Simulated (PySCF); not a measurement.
# CH3Br (bromomethane) at 4 levels

We compute a comparison of 4 runs (PBE/cc-pVTZ, PBE0/cc-pVTZ, revPBE/cc-pVTZ, wB97X/cc-pVTZ) of CH3Br (bromomethane). The job is set up through a Python script.

The results are computed with PySCF 2.14.0.

## Step 1: The molecule

CH3Br: 5 atoms, total charge 0, spin state singlet. As SMILES, `CBr`. The shape is that of a PBE0-D4/def2-TZVP optimisation.

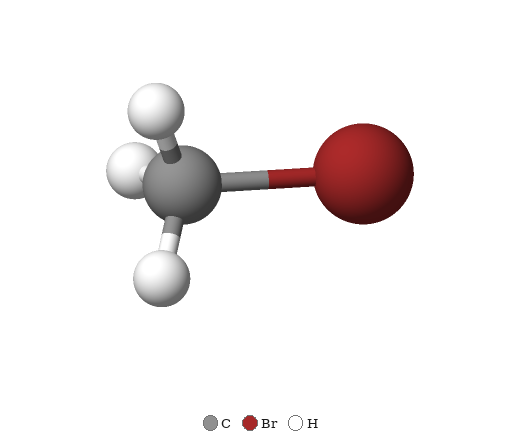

The structure, seen from a chosen angle (carbon grey, bromine red, hydrogen white).

## Step 2: The energy at PBE/cc-pVTZ (run 1)

geometry.xyz

```xyz
5

C     -0.106300     0.123600     0.088400
Br     1.001100    -1.164400    -0.833200
H      0.516500     0.973700     0.351300
H     -0.506300    -0.354100     0.978000
H     -0.905000     0.421200    -0.584500
```

calc.py

```python
from pyscf import gto, dft

molecule = gto.M(
    atom='geometry.xyz',
    spin=0,
    basis='cc-pvtz',
    verbose=4,
    max_memory=1860,
)

mf = dft.RKS(molecule)
mf.xc = 'pbe'
mf.grids.level = 5
mf.conv_tol = 1e-10
mf.kernel()
if not mf.converged:
    mf = mf.newton().run(mf.mo_coeff, mf.mo_occ)

etot = mf.e_tot
print('E(%s) = %.9f' % ('PBE', etot))
```

Command:

```sh
OMP_NUM_THREADS=1 python calc.py
```

What it wrote:

```text
PySCF version 2.14.0

[... 76 lines left out ...]
converged SCF energy = -2613.68009547475
E(PBE) = -2613.680095475
```

It took 18 s on 1 thread of Intel Xeon at 2.70GHz, shared host; peak memory 0.61 GiB.

## Step 3: The energy at PBE0/cc-pVTZ (run 2)

calc.py

```python
from pyscf import gto, dft

system = gto.M(
    atom='''
C     -0.200878     0.233570     0.167052
Br     1.891805    -2.200397    -1.574520
H      0.976044     1.840026     0.663861
H     -0.956768    -0.669152     1.848152
H     -1.710202     0.795953    -1.104545
''',
    basis='cc-pvtz',
    unit='bohr',
    max_memory=1860,
    verbose=3,
    spin=0,
)

myscf = dft.RKS(system, xc='pbe0')
myscf.grids.level = 5
myscf.conv_tol = 1e-10
myscf.kernel()
if not myscf.converged:
    myscf = myscf.newton().run(myscf.mo_coeff, myscf.mo_occ)

e_final = myscf.e_tot
print('Final energy', e_final)
```

Command:

```sh
OMP_NUM_THREADS=1 python calc.py
```

What it wrote:

```text
converged SCF energy = -2613.77797848583
Final energy -2613.7779784858258
```

It took 24 s on 1 thread of Intel Xeon at 2.70GHz, shared host; peak memory 0.61 GiB.

Run 3 isn't shown in full; the table further down has it.

## Step 4: A single-point energy at wB97X/cc-pVTZ (run 4)

input.xyz

```xyz
5
CH3Br
C     -0.106300     0.123600     0.088400
Br     1.001100    -1.164400    -0.833200
H      0.516500     0.973700     0.351300
H     -0.506300    -0.354100     0.978000
H     -0.905000     0.421200    -0.584500
```

job.py

```python
from pyscf import gto, dft

mol = gto.M(
    atom='input.xyz',
    max_memory=1860,
    basis='cc-pvtz',
    charge=0,
    verbose=3,
)

myscf = dft.RKS(mol, xc='wb97x')
myscf.conv_tol = 1e-10
myscf.grids.level = 5
myscf.kernel()
if not myscf.converged:
    myscf = myscf.newton().run(myscf.mo_coeff, myscf.mo_occ)

energy = myscf.e_tot
print('Final energy', energy)
```

Command:

```sh
OMP_NUM_THREADS=1 python job.py
```

What it wrote:

```text
converged SCF energy = -2614.14423669903
Final energy -2614.1442366990327
```

Wall time 52 s (1 thread of Intel Xeon at 2.70GHz, shared host); peak memory 0.61 GiB.

## Step 5: All runs side by side

| run | level | energy (Eh) | dipole moment (D) | HOMO energy (eV) | LUMO energy (eV) | wall time |
| --- | --- | --- | --- | --- | --- | --- |
| 1 | PBE/cc-pVTZ | -2613.680095 | 1.82 | -6.63 | -0.99 | 18 s |
| 2 | PBE0/cc-pVTZ | -2613.777978 | 1.91 | -7.94 | 0.02 | 24 s |
| 3 | revPBE/cc-pVTZ | -2613.894484 | 1.82 | -6.59 | -0.92 | 20 s |
| 4 | wB97X/cc-pVTZ | -2614.144237 | 1.91 | -10.32 | 2.23 | 52 s |

## Step 6: Summary of results

| quantity | value |
| --- | --- |
| run 4: total energy | -2614.14424 Eh |
| run 4: dipole moment | 1.91 D |
| run 4: HOMO energy | -10.32 eV |
| run 4: LUMO energy | 2.23 eV |
| run 4: HOMO–LUMO gap | 12.55 eV |

In words: The dipole moment (its size) runs from 1.82 D (revPBE/cc-pVTZ) to 1.91 D (wB97X/cc-pVTZ). The HOMO–LUMO gap runs from 5.64 eV (PBE/cc-pVTZ) to 12.55 eV (wB97X/cc-pVTZ). Totals of different functionals can't be ranked against each other. All runs together took 1.9 min, the longest 52 s.
